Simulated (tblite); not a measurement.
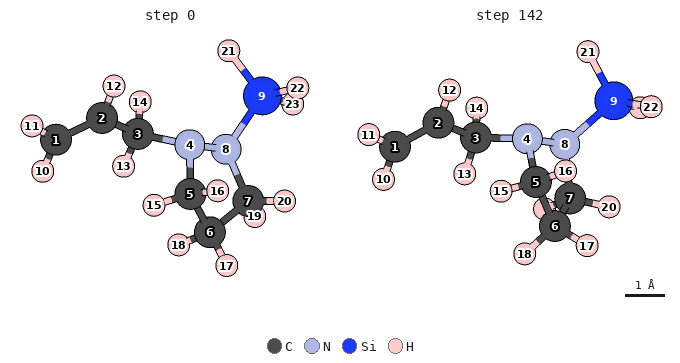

The structure of C$_{6}$H$_{14}$N$_{2}$Si before (left) and after (right) a relaxation, at one scale.

The picture is a ball-and-stick view, seen at a tilt.

Level of theory: tblite 0.8.0, GFN2-xTB geometry optimisation, gas phase. 

### Summarise the run.

The largest move after the best rigid fit is that of H19, 1.34 Å. Largest moves by element: H 1.34 Å, C 0.59 Å, Si 0.47 Å, N 0.20 Å. Among the contacts that change: N4–N8 1.491 → 1.417 Å, C3–N4 1.500 → 1.463 Å, C5–C6 1.510 → 1.545 Å, C1–C2 1.353 → 1.320 Å. Bond angles that change, for instance: N8–Si9–H22 109.3° → 116.5°, N8–Si9–H21 109.9° → 104.0°, H21–Si9–H23 109.1° → 113.8°. Among other motions, torsion angles change about C7–N8 by about 50°, C6–C7 by about 45°, N4–N8 by about 35°. After 142 geometry steps the energy has fallen by 7.34 kcal/mol.
